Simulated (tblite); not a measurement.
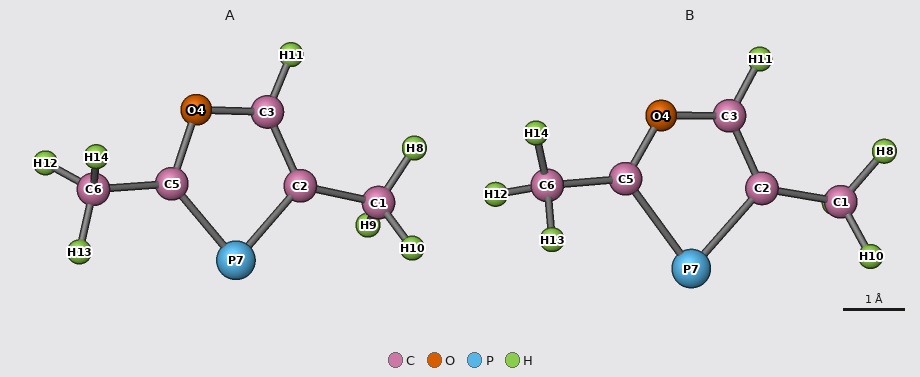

Two geometries of C5H7OP, drawn at one scale. One is the start of a relaxation, the other its converged end. A ball-and-stick model, seen at a tilt.

All numbers below come from tblite, GFN2-xTB geometry optimisation, gas phase. 

**Which geometry has the lower energy?**

Structure A is the relaxed one. The largest moves after the best rigid fit, 0.58 Å, are those of H13 and H14. By element the largest moves are H 0.58 Å, P 0.20 Å, C 0.14 Å, O 0.13 Å. Some distances before and after: C5–P7 1.945 → 1.717 Å, C2–P7 1.895 → 1.783 Å, O4–C5 1.257 → 1.342 Å, C3–O4 1.283 → 1.339 Å. Bond angles that change, for instance: C3–O4–C5 123.0° → 111.4°, O4–C5–C6 127.5° → 116.6°, O4–C5–P7 106.9° → 115.2°. Groups turn about C5–C6 by about 35°. Over 75 geometry steps the energy falls by 1.157 eV.

Time and hardware: the GFN2-xTB geometry optimisation behind this (14 atoms in its input) took 0.35 s of wall time on one thread of AMD EPYC 9R14, with a peak memory of 0.18 GiB. The host was shared, so the time is rough.
